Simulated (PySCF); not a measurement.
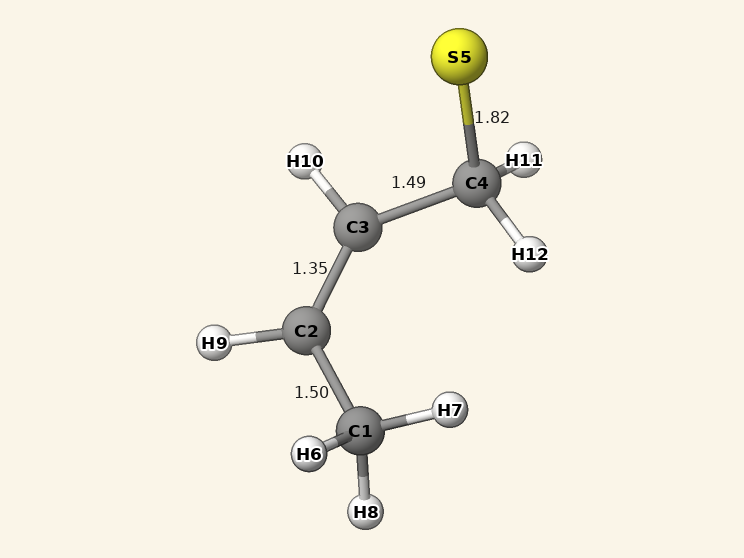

The numbers beside the sticks are distances in Å. Sticks don't show bond order. State: charge −1, singlet. Computed geometry: PBE0-D3(BJ)/def2-SVP optimisation. No frequency run is at hand to confirm it as a minimum.

Question: Which of the marked bonds are single, double, triple or aromatic?

Answer: C1–C2 single; C2–C3 double; C3–C4 single; C4–S5 single. This is one Lewis structure.

Question: Write the SMILES.

Answer: C/C=C\C[S-]

Timing: the PBE0-D3(BJ)/def2-SVP geometry optimisation behind this (12 atoms in its input) took 28 s of wall time on one thread (processor not recorded).
